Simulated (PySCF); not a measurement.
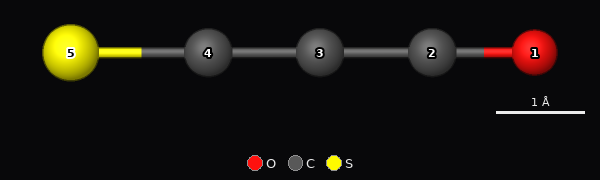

**Figure 1.** The structure (ball-and-stick view, seen at a tilt; atoms are numbered from 1 in the order of the input). Bond lengths as drawn: C–C 1.27 to 1.28 Å, C–O 1.16 Å and C–S 1.56 Å.

**Run report: C3OS, frequency calculation**

- system: C3OS, SMILES O=C=C=C=S
- method: B3LYP/pcSseg-1 displacements along normal modes, gas phase (PySCF 2.14.0)

The input sets isotopic masses.

## Input
```
{"job": {"xc": "B3LYP", "basis": "pcSseg-1", "grid": 2, "temperatures": [298.15, 300], "kind": "vib", "mass_numbers": [16, 12, 12, 12, 32]}, "charge": 0, "multiplicity": 1}
O     -2.485837     0.013586    -0.409672
C     -1.334112     0.008346    -0.242075
C     -0.069540     0.002598    -0.058011
C      1.188011    -0.003073     0.125206
S      2.735965    -0.010048     0.350738
```

The first line tells a small driver script what to run in PySCF; the rest is the geometry in Å.

Hardware: 1 CPU thread, shared host.

Launch command:
```bash
OMP_NUM_THREADS=1 python <driver script> task.json out
```

## Output
```
mode    cm-1    km/mol   phi_rrr   E(+)/cm-1  E(-)/cm-1
  1    107.82     0.12       0.9      20.61      20.53
  2    107.97     0.12       0.1      20.58      20.57
  3    464.32     0.07      -0.5      83.81      83.84
  4    464.37     0.07       0.1      83.84      83.82
  5    575.43    33.92       1.6     103.96     103.83
  6    575.52    33.91       0.1     103.91     103.90
  7    609.88     4.80      65.0     112.13     107.45
  8   1298.58   211.71     -35.8     232.59     235.16
  9   2014.25   119.87     -93.5     359.59     366.32
 10   2333.51  3050.94      -9.6     420.28     420.97
```

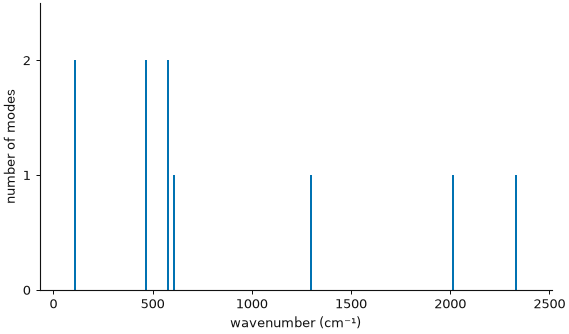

**Figure 2.** Harmonic vibrational wavenumbers from the force constants; neighbouring modes closer than 10 cm⁻¹ are counted in one stick. 10 modes from 108 to 2334 cm⁻¹, none imaginary.

## Results in brief

| quantity | value |
| --- | --- |
| outcome | converged |
| wavenumbers, lowest and highest | 108 and 2334 cm⁻¹ |
| wall time | 91 s |
| peak memory | 0.52 GiB |

Hardware: one thread of Intel Xeon Platinum 8581C. The machine was shared with other jobs.
